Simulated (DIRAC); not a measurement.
# M06-L/dyall-cv2z (DC, uncontracted yes) run of GaSe−

What is the energy change on altering one bond length of GaSe− at M06-L/dyall-cv2z (DC, uncontracted yes)? 

Program for the calculation: DIRAC 26.1 (patched).

15 further runs of the same task are left out: 3 that didn't finish, 12 set aside as unsound or not needed.

### 1 The structure to begin with

GaSe−: 2 atoms, total charge -1, spin state singlet. The shape was relaxed beforehand at HF/sfX2C.

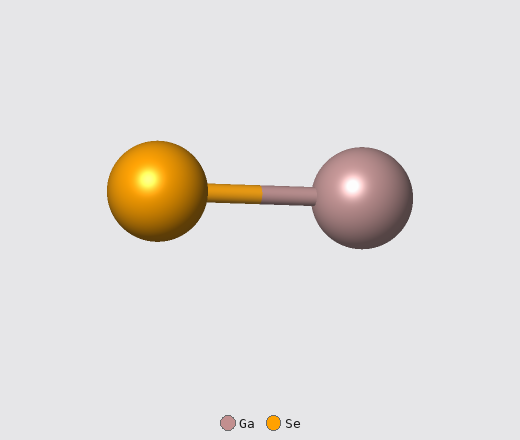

The structure, seen from a chosen angle (gallium pink, selenium orange).

### 2 The energy at M06-L/dyall-cv2z (DC, uncontracted yes)

GaSe.xyz reads:

```xyz
2

Ga      0.00000000      0.00000000      0.00000000
Se      0.00000000      0.00000000      2.25249148
```

run.inp reads:

```
! GaSe
**DIRAC
.TITLE
 GaSe DC M06-L
.WAVE FUNCTION
.PROPERTIES
**HAMILTONIAN
.DFTAUTO
M06L
**INTEGRALS
*READIN
.UNCONTRACT
**WAVE FUNCTION
.SCF
**PROPERTIES
.DIPOLE
**MOLECULE
*BASIS
.DEFAULT
dyall.cv2z
*CHARGE
.CHARGE
 -1
**END OF INPUT
```

On the command line:

```sh
$ pam --inp=run.inp --mol=GaSe.xyz --noarch --mw=163 --aw=368
```

Log:

```text
[...]
   for large components
[...]
 Ordinary (field-free non-relativistic) Hamiltonian integrals not calculated.
[...]
Full group is:  C(oo,v)
Represented as: C2v
[...]
* Using the automatic differentiation xc functional:
[...]
   Total charge of atoms =  65
[...]
 * Number of fermion irreps: 1
[...]
It.    1    -2314.598385529      0.00D+00  0.00D+00  0.00D+00               0.26803598s   Atom. scrpot
[...]
It.   18    -4374.552496149     -1.17D-10 -6.97D-08  8.99D-09   DIIS   9   11.06500000s   LL SL
[...]
* Convergence after   18 iterations.
[...]
                                   TOTAL ENERGY
                                   ------------
   Charge of molecule : -1
   Electronic energy                        :    -4622.1692152171390
   Other contributions to the total energy
   Nuclear repulsion energy                 :      247.6159332302451
   SS Coulombic correction                  :        0.0007858375906
[...]
   Total energy                             :    -4374.5524961493029
[...]
  * Closed shell, f = 1.0000
   -460.1447823073  ( 2)      -376.5350399960  ( 2)       -59.3087928467  ( 2)       -53.0342643207  ( 2)       -51.4985934607  ( 2)
    -46.6402470822  ( 2)       -41.1352568008  ( 2)       -40.1175771271  ( 2)        -7.8110255202  ( 2)        -5.6317906672  ( 2)
     -5.4287730549  ( 2)        -5.4170549757  ( 2)        -3.6186246298  ( 2)        -3.4843858281  ( 2)        -1.7122836821  ( 2)
     -1.6793967686  ( 2)        -0.5005198855  ( 2)        -0.4843823772  ( 2)        -0.3827163107  ( 2)        -0.1255561137  ( 2)
[...]
  * Closed shell, f = 1.0000
    -51.4987532897  ( 2)       -40.1190703803  ( 2)        -5.4169487687  ( 2)        -3.4887321736  ( 2)        -1.7120514006  ( 2)
     -1.6791602257  ( 2)        -0.5018059695  ( 2)        -0.4820198452  ( 2)         0.0097746568  ( 2)
  * Virtual eigenvalues, f = 0.0000
      0.1378806018  ( 2)         0.4499406757  ( 2)         0.5322586806  ( 2)         0.5488234194  ( 2)         0.7247400790  ( 2)
[...]
* HOMO - LUMO gap:
    E(LUMO) :     0.13449623 au (symmetry E1 )
  - E(HOMO) :     0.01859124 au (symmetry E1 )
  ------------------------------------------
    gap     :     0.11590499 au
[...]
* Dipole moment:
          Electronic               Nuclear                  Total
          contribution             contribution             contribution
----------------------------------------------------------------------------
x         0.00000000 Debye         0.00000000 Debye         0.00000000 Debye
y         0.00000000 Debye         0.00000000 Debye         0.00000000 Debye
z         9.70334031 Debye        -9.73613362 Debye        -0.03279331 Debye
----------------------------------------------------------------------------
[...]
```

It took 3.4 min on 1 thread of Arm Neoverse V2, shared host; peak memory 0.092 GiB.

### 3 The distorted shape

mol.xyz reads:

```xyz
2

Ga      0.00000000      0.00000000     -0.43200000
Se      0.00000000      0.00000000      2.16000000
```

calc.inp reads:

```
**DIRAC
.WAVE FUNCTION
.PROPERTIES
**HAMILTONIAN
.DFTAUTO
M06L
**INTEGRALS
*READIN
.UNCONTRACT
**WAVE FUNCTION
.SCF
**PROPERTIES
.DIPOLE
**MOLECULE
*BASIS
.DEFAULT
dyall.cv2z
*CHARGE
.CHARGE
 -1
**END OF INPUT
```

On the command line:

```sh
$ pam --inp=calc.inp --mol=mol.xyz --noarch --mw=163 --aw=368
```

Log:

```text
[...]
   for large components
[...]
 Ordinary (field-free non-relativistic) Hamiltonian integrals not calculated.
[...]
Full group is:  C(oo,v)
Represented as: C2v
[...]
* Using the automatic differentiation xc functional:
[...]
   Total charge of atoms =  65
[...]
 * Number of fermion irreps: 1
[...]
It.    1    -2344.635799076      0.00D+00  0.00D+00  0.00D+00               0.25638801s   Atom. scrpot
[...]
It.   20    -4374.535156833      3.67D-10 -2.26D-07  2.63D-08   DIIS   9   10.37000000s   LL SL
[...]
* Convergence after   20 iterations.
[...]
                                   TOTAL ENERGY
                                   ------------
   Charge of molecule : -1
   Electronic energy                        :    -4589.7182393974736
   Other contributions to the total energy
   Nuclear repulsion energy                 :      215.1823996579382
   SS Coulombic correction                  :        0.0006829060484
[...]
   Total energy                             :    -4374.5351568334872
[...]
  * Closed shell, f = 1.0000
   -460.1415287807  ( 2)      -376.5600698326  ( 2)       -59.3044865918  ( 2)       -53.0300944953  ( 2)       -51.4945921915  ( 2)
    -46.6638483336  ( 2)       -41.1590297973  ( 2)       -40.1415046747  ( 2)        -7.8056025540  ( 2)        -5.6263580684  ( 2)
     -5.4516183982  ( 2)        -5.4119910585  ( 2)        -3.6414499819  ( 2)        -3.5074007391  ( 2)        -1.7070149675  ( 2)
     -1.6741140719  ( 2)        -0.5200191964  ( 2)        -0.5029685122  ( 2)        -0.3633993088  ( 2)        -0.1334094368  ( 2)
[...]
  * Closed shell, f = 1.0000
    -51.4943737298  ( 2)       -40.1426477431  ( 2)        -5.4110994418  ( 2)        -3.5113845369  ( 2)        -1.7060841792  ( 2)
     -1.6736903511  ( 2)        -0.5241771234  ( 2)        -0.5040499364  ( 2)         0.0257306798  ( 2)
  * Virtual eigenvalues, f = 0.0000
      0.1140444018  ( 2)         0.4488404199  ( 2)         0.5248494871  ( 2)         0.5259046888  ( 2)         0.7291152736  ( 2)
[...]
* HOMO - LUMO gap:
    E(LUMO) :     0.11062771 au (symmetry E1 )
  - E(HOMO) :     0.02573068 au (symmetry E1 )
  ------------------------------------------
    gap     :     0.08489703 au
[...]
* Dipole moment:
          Electronic               Nuclear                  Total
          contribution             contribution             contribution
----------------------------------------------------------------------------
x         0.00000000 Debye         0.00000000 Debye         0.00000000 Debye
y         0.00000000 Debye         0.00000000 Debye         0.00000000 Debye
z         9.79752220 Debye       -11.20361989 Debye        -1.40609769 Debye
----------------------------------------------------------------------------
[...]
```

It took 3.6 min on 1 thread of Arm Neoverse V2, shared host; peak memory 0.092 GiB.

### 4 What came out

Level: M06-L/dyall-cv2z (DC, uncontracted yes).

```
                                                              quantity           value
                                             first shape: total energy  -4374.55250 Eh
                                              first shape: HOMO energy         0.51 eV
                                              first shape: LUMO energy         3.66 eV
    first shape: HOMO–LUMO gap (to an unbound level, set by the basis)         3.15 eV
                                         distorted shape: total energy  -4374.53516 Eh
                                          distorted shape: HOMO energy         0.70 eV
                                          distorted shape: LUMO energy         3.01 eV
distorted shape: HOMO–LUMO gap (to an unbound level, set by the basis)         2.31 eV
   energy change with the Ga1–Se2 bond stretched from 2.252 to 2.592 Å        0.472 eV
```

In words: With the Ga1–Se2 bond stretched from 2.252 to 2.592 Å the energy rises by 0.47 eV (10.9 kcal/mol). The first shape isn't relaxed at this level, so the change isn't measured from a minimum. The HOMO (first shape) lies at positive energy, 0.51 eV, as semi-local functionals often give for anions; only total energies tell whether the electron is bound. The HOMO (distorted shape) lies at positive energy, 0.70 eV, as semi-local functionals often give for anions; only total energies tell whether the electron is bound.
